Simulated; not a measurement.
**Zn₂K₆Mg₈F₂₄: geometry relaxation (part 1 of 2)**

The run: geometry relaxation of Zn₂K₆Mg₈F₂₄ (defect cell, 40 atoms in the cell). Method and program: DFT, PBEsol, PAW, plane waves.

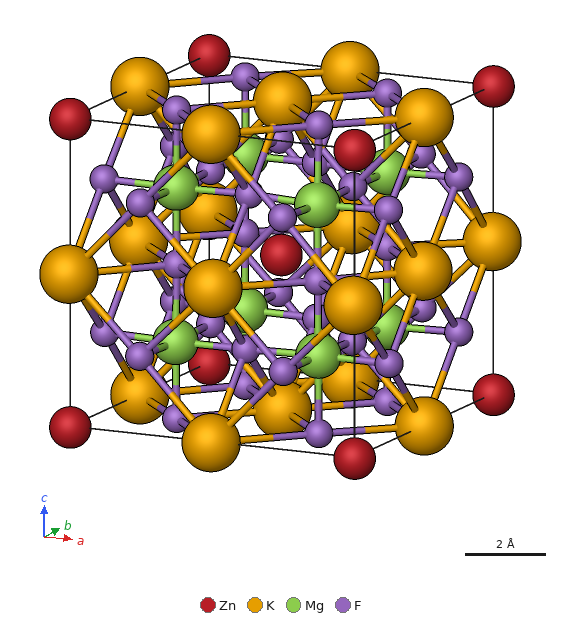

*The structure as given in the input (ball-and-stick view of the cell of the calculation, seen at an oblique angle).*

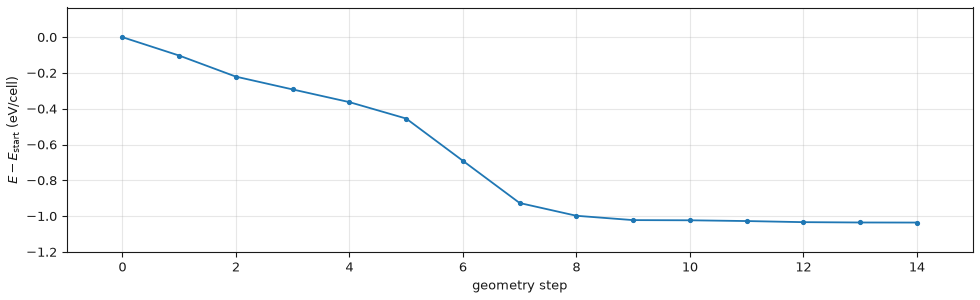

*Progress of the relaxation, step by step (the first geometry is step 0 here and step 1 in the log).*

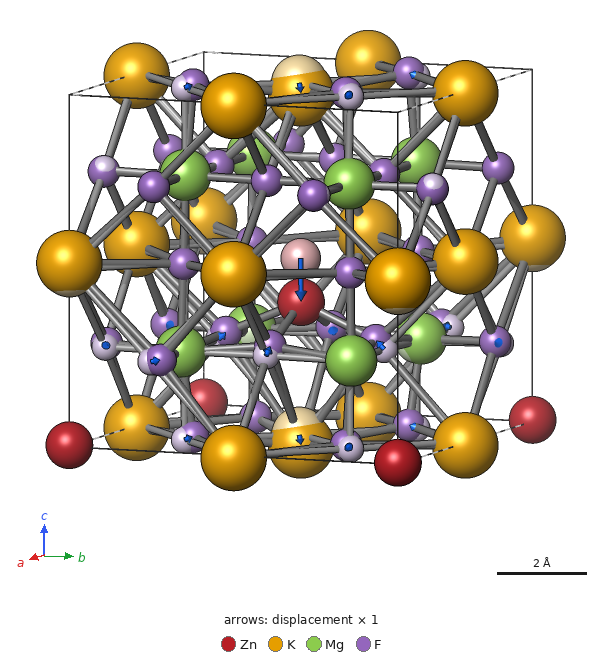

*Start (faint) and end (solid) with the displacements as blue arrows, at true length (ball-and-stick view of the cell of the calculation (origin shifted), seen slightly off an axis).*

Zn1 moves most: 1.00 Å. Largest moves by element: Zn 1.00 Å, F 0.28 Å, K 0.24 Å, Mg 0.11 Å. The cell stays as it was. Among the contacts that change: Zn1–F26 2.815 → 1.977 Å, Zn1–F38 2.806 → 1.977 Å, Zn1–F34 2.789 → 1.977 Å, Zn1–F28 2.774 → 1.977 Å. New bonds form: Zn1–F26 (2.82 → 1.98 Å), Zn1–F28 (2.77 → 1.98 Å), Zn1–F34 (2.79 → 1.98 Å), Zn1–F38 (2.81 → 1.98 Å). Among the angles that change: F30–Mg14–F40 89.7° → 107.1°, F30–Mg10–F36 90.7° → 107.1°, Mg10–F34–Mg12 178.8° → 162.5°. The energy falls by 1.036 eV per cell of the calculation in 14 geometry steps. Largest force component: 0.76 eV/Å at the start, 0.0038 eV/Å at the end. (Atoms are counted from 1 in the order of the input.)

The input and output of the run follow.

The input:
```yaml
crystal:
  lattice:
    - [7.982544, 0.000000, 0.000000]
    - [0.000000, 7.982544, 0.000000]
    - [0.000000, 0.000000, 7.982544]
  atoms:
    - { symbol: Zn, position: [0.001017, 0.999192, 0.996370] }
    - { symbol: Zn, position: [0.497399, 0.502476, 0.501623] }
    - { symbol: K, position: [0.998418, 0.993941, 0.494106] }
    - { symbol: K, position: [0.002224, 0.497316, 0.999404] }
    - { symbol: K, position: [0.998734, 0.495804, 0.501232] }
    - { symbol: K, position: [0.497153, 0.996903, 0.997499] }
    - { symbol: K, position: [0.500927, 0.001961, 0.497313] }
    - { symbol: K, position: [0.502101, 0.501166, 0.001340] }
    - { symbol: Mg, position: [0.249670, 0.247472, 0.247683] }
    - { symbol: Mg, position: [0.249519, 0.252698, 0.747284] }
    - { symbol: Mg, position: [0.248411, 0.750490, 0.248153] }
    - { symbol: Mg, position: [0.252397, 0.746935, 0.749354] }
    - { symbol: Mg, position: [0.750641, 0.250228, 0.253316] }
    - { symbol: Mg, position: [0.747219, 0.249577, 0.742134] }
    - { symbol: Mg, position: [0.747921, 0.747726, 0.245513] }
    - { symbol: Mg, position: [0.751495, 0.744855, 0.747122] }
    - { symbol: F, position: [0.252077, 0.250254, 0.999080] }
    - { symbol: F, position: [0.251787, 0.253015, 0.498666] }
    - { symbol: F, position: [0.248877, 0.750132, 0.002891] }
    - { symbol: F, position: [0.248921, 0.747621, 0.498037] }
    - { symbol: F, position: [0.749907, 0.254433, 0.999655] }
    - { symbol: F, position: [0.749274, 0.248577, 0.495759] }
    - { symbol: F, position: [0.751065, 0.746525, 0.001857] }
    - { symbol: F, position: [0.748653, 0.750347, 0.503578] }
    - { symbol: F, position: [0.998790, 0.251153, 0.252226] }
    - { symbol: F, position: [0.996561, 0.251319, 0.749814] }
    - { symbol: F, position: [0.000076, 0.750411, 0.251212] }
    - { symbol: F, position: [0.000114, 0.749992, 0.754181] }
    - { symbol: F, position: [0.495304, 0.250863, 0.248277] }
    - { symbol: F, position: [0.506622, 0.252164, 0.752066] }
    - { symbol: F, position: [0.499783, 0.751756, 0.245825] }
    - { symbol: F, position: [0.500020, 0.748690, 0.750552] }
    - { symbol: F, position: [0.246184, 0.996619, 0.252241] }
    - { symbol: F, position: [0.248884, 0.995828, 0.750126] }
    - { symbol: F, position: [0.248663, 0.502619, 0.253812] }
    - { symbol: F, position: [0.246899, 0.505203, 0.749837] }
    - { symbol: F, position: [0.750227, 0.998063, 0.253662] }
    - { symbol: F, position: [0.748054, 0.996520, 0.752284] }
    - { symbol: F, position: [0.750371, 0.495096, 0.249782] }
    - { symbol: F, position: [0.748824, 0.502996, 0.748861] }
  symmetry: { detect: false }
kpoints:
  mp_grid: { grid: [1, 1, 1], shift: [0.25, 0.25, 0.25] }
hamiltonian:
  xc: pbesol
scf:
  occupations: { method: fermi_dirac, width: 0.01 }
relax:
  f_tol: 0.03
  max_steps: 80
  escape_saddle: false
  adjacent_minimum: "off"
output:
  forces: true
  eigenvalues: true
  populations: true
```

Launched with:
```bash
dft run in.yaml --threads 8 --pin off --max-ram 13300MiB --runs-dir r --events-out ev --progress --plain
```

The program's output:
```
Pseudopotentials: kind: paw
Functional definition: PBEsol
  exchange = pbesol_x
  correlation = pbesol_c
Crystal: 40 atoms, lattice volume = 508.656 Å³
Basis set: ecut = 420 eV, 9843 PW (Γ), exchange–correlation on 108×108×108 points (8 copies of the dense FFT grid, shifted against one another)
Bands: 203, of which v1, the nominal top of the filled ones, is band 163 counted from 1 (162 counted from 0)
Symmetry: 1 space group operations
k-points: 1
Non-local potential: Zn, projectors of the file, l = 0: 2, l = 1: 2, l = 2: 3, l = 3: 1
Non-local potential: K, projectors of the file, l = 0: 3, l = 1: 2, l = 2: 2
Non-local potential: Mg, projectors of the file, l = 0: 3, l = 1: 2, l = 2: 1
Non-local potential: F, projectors of the file, l = 0: 2, l = 1: 2, l = 2: 1
PAW form: soft (Blöchl's): semilocal exchange-correlation on the pseudo side does not see the compensation charge
PAW frozen core: Zn, regenerated for the run's functional, and the local potential with it (the file was generated under x = pbe(κ = 0.804, μ = 0.2195149727645171), c = pbe(β = 0.06672455060314922))
PAW frozen core: K, regenerated for the run's functional, and the local potential with it (the file was generated under x = pbe(κ = 0.804, μ = 0.2195149727645171), c = pbe(β = 0.06672455060314922))
PAW frozen core: Mg, regenerated for the run's functional, and the local potential with it (the file was generated under x = pbe(κ = 0.804, μ = 0.2195149727645171), c = pbe(β = 0.06672455060314922))
PAW frozen core: F, regenerated for the run's functional, and the local potential with it (the file was generated under x = pbe(κ = 0.804, μ = 0.2195149727645171), c = pbe(β = 0.06672455060314922))
PAW one-centre angular grid: Zn, 590 points (default); XC on 64 Gauss nodes
PAW one-centre angular grid: K, 110 points (default); XC on 64 Gauss nodes
PAW one-centre angular grid: Mg, 110 points (default); XC on 64 Gauss nodes
PAW one-centre angular grid: F, 110 points (default); XC on 64 Gauss nodes
Initial density: superposition of atomic densities (neutral atoms: chi_scale 0, normalization atom), corrected by the library's trained network
Initial wavefunctions: pseudopotential atomic-orbital guess
Functional: x = pbesol(κ = 0.804, μ = 0.12345679012345678), c = pbesol(β = 0.046)
SCF iter   1: F=—  HF=-50220.005637 eV  |F-HF|=—  |Δ(HF+E_count)|=         —  Δρ=1.36e-2  dr2=6.38e-1  ethr=1.77e-3  ⟨swp⟩=6.0  Hψ=875  notcnv=0  defer=11
preconditioner: auto → Resta (q_TF=auto, 2.533 Å⁻¹)  ε∞=3.4  [insulator: Δε(μ)=0.155 eV  Ē_g=16.880 eV  σ=0.010 eV  W_gap=1.00  n_scr=146 (ndim 8)  ℏωp=26.0 eV  f_vac=0.033  D(μ)=0.17/eV (n_scr^D=0)  ε∞_Penn≈3.4]
SCF iter   2: F=—  HF=-50219.846459 eV  |F-HF|=—  |Δ(HF+E_count)|=   1.59e-1  Δρ=7.65e-3  dr2=1.45e0  ethr=1.96e-4  ⟨swp⟩=2.0  Hψ=347  notcnv=0  defer=33
SCF iter   3: F=—  HF=-50220.158160 eV  |F-HF|=—  |Δ(HF+E_count)|=   3.12e-1  Δρ=1.33e-2  dr2=4.95e0  ethr=1.96e-4  ⟨swp⟩=3.0  Hψ=257  notcnv=0  defer=33  recentre
SCF iter   4: F=—  HF=-50219.835041 eV  |F-HF|=—  |Δ(HF+E_count)|=   3.23e-1  Δρ=6.93e-3  dr2=1.28e0  ethr=1.96e-4  ⟨swp⟩=2.0  Hψ=241  notcnv=0  defer=33
SCF iter   5: F=—  HF=-50219.936664 eV  |F-HF|=—  |Δ(HF+E_count)|=   1.02e-1  Δρ=1.23e-2  dr2=3.59e0  ethr=1.96e-4  ⟨swp⟩=2.0  Hψ=256  notcnv=0  defer=33  recentre
SCF iter   6: F=—  HF=-50219.983801 eV  |F-HF|=—  |Δ(HF+E_count)|=   4.71e-2  Δρ=1.24e-2  dr2=4.25e0  ethr=1.96e-4  ⟨swp⟩=2.0  Hψ=317  notcnv=0  defer=33
SCF iter   7: F=—  HF=-50219.815645 eV  |F-HF|=—  |Δ(HF+E_count)|=   1.68e-1  Δρ=4.98e-3  dr2=6.78e-1  ethr=1.96e-4  ⟨swp⟩=2.0  Hψ=177  notcnv=0  defer=33
SCF iter   8: F=—  HF=-50219.807312 eV  |F-HF|=—  |Δ(HF+E_count)|=   8.33e-3  Δρ=2.74e-3  dr2=2.03e-1  ethr=1.96e-4  ⟨swp⟩=1.0  Hψ=234  notcnv=0  defer=33
SCF iter   9: F=—  HF=-50219.804110 eV  |F-HF|=—  |Δ(HF+E_count)|=   3.20e-3  Δρ=4.51e-4  dr2=5.37e-3  ethr=6.22e-5  ⟨swp⟩=1.0  Hψ=170  notcnv=0  defer=33
SCF iter  10: F=—  HF=-50219.803886 eV  |F-HF|=—  |Δ(HF+E_count)|=   2.24e-4  Δρ=1.53e-4  dr2=5.43e-4  ethr=1.65e-6  ⟨swp⟩=1.0  Hψ=170  notcnv=0  defer=33
SCF iter  11: F=—  HF=-50219.803879 eV  |F-HF|=—  |Δ(HF+E_count)|=   7.00e-6  Δρ=7.87e-5  dr2=1.68e-4  ethr=1.67e-7  ⟨swp⟩=1.0  Hψ=170  notcnv=0  defer=33
SCF iter  12: F=—  HF=-50219.803879 eV  |F-HF|=—  |Δ(HF+E_count)|=   7.89e-7  Δρ=5.88e-5  dr2=9.21e-5  ethr=5.15e-8  ⟨swp⟩=1.0  Hψ=170  notcnv=0  defer=33
SCF iter  13: F=-50219.803869 eV  HF=-50219.803877 eV  |F-HF|=8.18e-6  |Δ(HF+E_count)|=   1.31e-6  Δρ=1.93e-5  dr2=9.18e-6  ethr=6.90e-9  ⟨swp⟩=9.0  Hψ=827  notcnv=0
SCF 1 converged in 13 iterations: F = -50219.803869 eV  dr2 = 9.18e-6
  greatest PAW one-centre occupation: 1.000 electrons in one spin orbital (limit 2), on the Mg atom at site 10 (counted from 0), in its partial waves of l = 0
relax step   1: F+E_penalty+E_count = -50219.80386912 eV  Δ(F+E_penalty+E_count) = +0.000e0 eV  max|allowed force component| = 7.589e-1 eV/Å  Δτ_max = 0.0000 Å  (13 SCF iters, dr2 threshold 2.25e-5 eV, accepted)
Initial density: handed on by an earlier stage of this run
Initial wavefunctions: those handed on with the density
iter 1 solved again at ethr=1.37e-4 eV; its pass at ethr=3.10e-3 eV (dr2=4.48e-1 eV) is discarded
SCF iter   1: F=—  HF=-50220.065166 eV  |F-HF|=—  |Δ(HF+E_count)|=         —  Δρ=9.24e-3  dr2=4.60e-1  ethr=1.37e-4  ⟨swp⟩=1.0  Hψ=552  notcnv=0  defer=33
preconditioner: auto → Resta (q_TF=auto, 2.533 Å⁻¹)  ε∞=3.3  [insulator: Δε(μ)=0.152 eV  Ē_g=17.003 eV  σ=0.010 eV  W_gap=1.00  n_scr=146 (ndim 8)  ℏωp=26.0 eV  f_vac=0.029  D(μ)=0.20/eV (n_scr^D=0)  ε∞_Penn≈3.3]
SCF iter   2: F=—  HF=-50220.034582 eV  |F-HF|=—  |Δ(HF+E_count)|=   3.06e-2  Δρ=1.16e-2  dr2=3.40e0  ethr=1.37e-4  ⟨swp⟩=3.0  Hψ=279  notcnv=0  defer=33  recentre
SCF iter   3: F=—  HF=-50220.045433 eV  |F-HF|=—  |Δ(HF+E_count)|=   1.09e-2  Δρ=1.14e-2  dr2=2.97e0  ethr=1.37e-4  ⟨swp⟩=2.0  Hψ=319  notcnv=0  defer=33
SCF iter   4: F=—  HF=-50219.918196 eV  |F-HF|=—  |Δ(HF+E_count)|=   1.27e-1  Δρ=2.72e-3  dr2=3.42e-2  ethr=1.37e-4  ⟨swp⟩=2.0  Hψ=250  notcnv=0  defer=33
relax step   2: F+E_penalty+E_count = -50219.90661279 eV  Δ(F+E_penalty+E_count) = -1.027e-1 eV  max|allowed force component| = 4.941e-1 eV/Å  Δτ_max = 0.0802 Å  (10 SCF iters, dr2 threshold 3.60e-5 eV, accepted)
preconditioner: auto → Resta (q_TF=auto, 2.533 Å⁻¹)  ε∞=3.3  [insulator: Δε(μ)=0.168 eV  Ē_g=17.027 eV  σ=0.010 eV  W_gap=1.00  n_scr=146 (ndim 8)  ℏωp=26.0 eV  f_vac=0.030  D(μ)=0.09/eV (n_scr^D=0)  ε∞_Penn≈3.3]
relax step   3: F+E_penalty+E_count = -50220.02439462 eV  Δ(F+E_penalty+E_count) = -1.178e-1 eV  max|allowed force component| = 1.617e-1 eV/Å  Δτ_max = 0.1555 Å  (11 SCF iters, dr2 threshold 1.53e-5 eV, accepted)
preconditioner: auto → Resta (q_TF=auto, 2.533 Å⁻¹)  ε∞=3.3  [insulator: Δε(μ)=0.263 eV  Ē_g=17.079 eV  σ=0.010 eV  W_gap=1.00  n_scr=146 (ndim 8)  ℏωp=26.0 eV  f_vac=0.031  D(μ)=0.00/eV (n_scr^D=0)  ε∞_Penn≈3.3]
relax step   4: F+E_penalty+E_count = -50220.09590203 eV  Δ(F+E_penalty+E_count) = -7.151e-2 eV  max|allowed force component| = 2.982e-1 eV/Å  Δτ_max = 0.1963 Å  (13 SCF iters, dr2 threshold 2.80e-6 eV, accepted)
preconditioner: auto → Resta (q_TF=auto, 2.533 Å⁻¹)  ε∞=3.3  [insulator: Δε(μ)=0.505 eV  Ē_g=17.134 eV  σ=0.010 eV  W_gap=1.00  n_scr=146 (ndim 8)  ℏωp=26.0 eV  f_vac=0.034  D(μ)=0.00/eV (n_scr^D=0)  ε∞_Penn≈3.3]
relax step   5: F+E_penalty+E_count = -50220.16683561 eV  Δ(F+E_penalty+E_count) = -7.093e-2 eV  max|allowed force component| = 4.074e-1 eV/Å  Δτ_max = 0.1951 Å  (13 SCF iters, dr2 threshold 9.52e-6 eV, accepted)
preconditioner: auto → Resta (q_TF=auto, 2.533 Å⁻¹)  ε∞=3.3  [insulator: Δε(μ)=0.937 eV  Ē_g=17.158 eV  σ=0.010 eV  W_gap=1.00  n_scr=146 (ndim 8)  ℏωp=26.0 eV  f_vac=0.037  D(μ)=0.00/eV (n_scr^D=0)  ε∞_Penn≈3.3]
relax step   6: F+E_penalty+E_count = -50220.25852089 eV  Δ(F+E_penalty+E_count) = -9.169e-2 eV  max|allowed force component| = 3.088e-1 eV/Å  Δτ_max = 0.1455 Å  (14 SCF iters, dr2 threshold 1.00e-4 eV, accepted)
preconditioner: auto → Resta (q_TF=auto, 2.533 Å⁻¹)  ε∞=3.3  [insulator: Δε(μ)=2.075 eV  Ē_g=17.212 eV  σ=0.010 eV  W_gap=1.00  n_scr=146 (ndim 8)  ℏωp=26.0 eV  f_vac=0.042  D(μ)=0.00/eV (n_scr^D=0)  ε∞_Penn≈3.3]
relax step   7: F+E_penalty+E_count = -50220.49464543 eV  Δ(F+E_penalty+E_count) = -2.361e-1 eV  max|allowed force component| = 3.826e-1 eV/Å  Δτ_max = 0.1952 Å  (11 SCF iters, dr2 threshold 5.48e-5 eV, accepted)
preconditioner: auto → Resta (q_TF=auto, 2.533 Å⁻¹)  ε∞=3.3  [insulator: Δε(μ)=2.534 eV  Ē_g=17.235 eV  σ=0.010 eV  W_gap=1.00  n_scr=146 (ndim 8)  ℏωp=26.0 eV  f_vac=0.046  D(μ)=0.00/eV (n_scr^D=0)  ε∞_Penn≈3.3]
relax step   8: F+E_penalty+E_count = -50220.73045486 eV  Δ(F+E_penalty+E_count) = -2.358e-1 eV  max|allowed force component| = 7.130e-1 eV/Å  Δτ_max = 0.1955 Å  (7 SCF iters, dr2 threshold 8.41e-5 eV, accepted)
preconditioner: auto → Resta (q_TF=auto, 2.533 Å⁻¹)  ε∞=3.3  [insulator: Δε(μ)=0.877 eV  Ē_g=17.214 eV  σ=0.010 eV  W_gap=1.00  n_scr=146 (ndim 8)  ℏωp=26.0 eV  f_vac=0.046  D(μ)=0.00/eV (n_scr^D=0)  ε∞_Penn≈3.3]
relax step   9: F+E_penalty+E_count = -50220.80172540 eV  Δ(F+E_penalty+E_count) = -7.127e-2 eV  max|allowed force component| = 2.715e-1 eV/Å  Δτ_max = 0.1902 Å  (6 SCF iters, dr2 threshold 1.00e-4 eV, accepted)
preconditioner: auto → Resta (q_TF=auto, 2.533 Å⁻¹)  ε∞=3.3  [insulator: Δε(μ)=1.193 eV  Ē_g=17.211 eV  σ=0.010 eV  W_gap=1.00  n_scr=146 (ndim 8)  ℏωp=26.0 eV  f_vac=0.046  D(μ)=0.00/eV (n_scr^D=0)  ε∞_Penn≈3.3]
relax step  10: F+E_penalty+E_count = -50220.82600898 eV  Δ(F+E_penalty+E_count) = -2.428e-2 eV  max|allowed force component| = 1.112e-1 eV/Å  Δτ_max = 0.0491 Å  (6 SCF iters, dr2 threshold 1.07e-5 eV, accepted)
preconditioner: auto → Resta (q_TF=auto, 2.533 Å⁻¹)  ε∞=3.3  [insulator: Δε(μ)=1.040 eV  Ē_g=17.195 eV  σ=0.010 eV  W_gap=1.00  n_scr=146 (ndim 8)  ℏωp=26.0 eV  f_vac=0.045  D(μ)=0.00/eV (n_scr^D=0)  ε∞_Penn≈3.3]
relax step  11: F+E_penalty+E_count = -50220.82698694 eV  Δ(F+E_penalty+E_count) = -9.780e-4 eV  max|allowed force component| = 7.009e-2 eV/Å  Δτ_max = 0.0694 Å  (7 SCF iters, dr2 threshold 1.79e-6 eV, accepted)
preconditioner: auto → Resta (q_TF=auto, 2.533 Å⁻¹)  ε∞=3.3  [insulator: Δε(μ)=1.209 eV  Ē_g=17.208 eV  σ=0.010 eV  W_gap=1.00  n_scr=146 (ndim 8)  ℏωp=26.0 eV  f_vac=0.046  D(μ)=0.00/eV (n_scr^D=0)  ε∞_Penn≈3.3]
relax step  12: F+E_penalty+E_count = -50220.83123050 eV  Δ(F+E_penalty+E_count) = -4.244e-3 eV  max|allowed force component| = 8.778e-2 eV/Å  Δτ_max = 0.0537 Å  (9 SCF iters, accepted)
preconditioner: auto → Resta (q_TF=auto, 2.533 Å⁻¹)  ε∞=3.3  [insulator: Δε(μ)=0.978 eV  Ē_g=17.208 eV  σ=0.010 eV  W_gap=1.00  n_scr=146 (ndim 8)  ℏωp=26.0 eV  f_vac=0.046  D(μ)=0.00/eV (n_scr^D=0)  ε∞_Penn≈3.3]
  greatest PAW one-centre occupation: 1.000 electrons in one spin orbital (limit 2), on the Mg atom at site 15 (counted from 0), in its partial waves of l = 0
```

Time and hardware: a run of the PBEsol relaxation behind this (40 atoms in its input) took 94 s on 8 threads of Arm Neoverse N1. The host was shared, so the time is rough. The program was a development build.
